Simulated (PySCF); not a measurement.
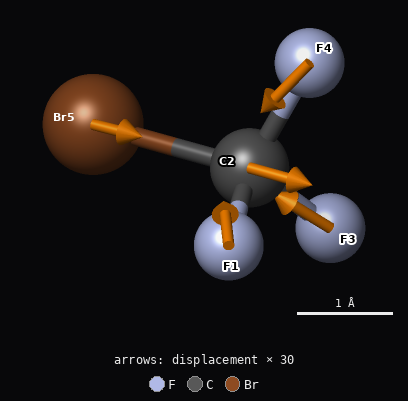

This is a relaxation of CBrF3. The starting structure is drawn; orange arrows show the displacements, magnified 30 times. The two geometries are superimposed by the best rigid fit.

A ball-and-stick model, seen from a free direction.

The start comes from MMFF94s.

Computed with PBE0-D3(BJ)/def2-SVP geometry optimisation, gas phase (PySCF 2.14.0, density-fitted response routines). 

> Describe the change and its energy.

The largest moves after the best rigid fit, 0.027 Å, are those of F1, F3 and F4. Largest moves by element: F 0.027 Å, C 0.026 Å, Br 0.020 Å. Near-neighbour distances that change, for instance: C2–F3 1.353 → 1.318 Å, C2–Br5 1.926 → 1.931 Å. After 4 geometry steps the energy has fallen by 2.17 kcal/mol. The run took of the order of 12 core-seconds on a shared host.
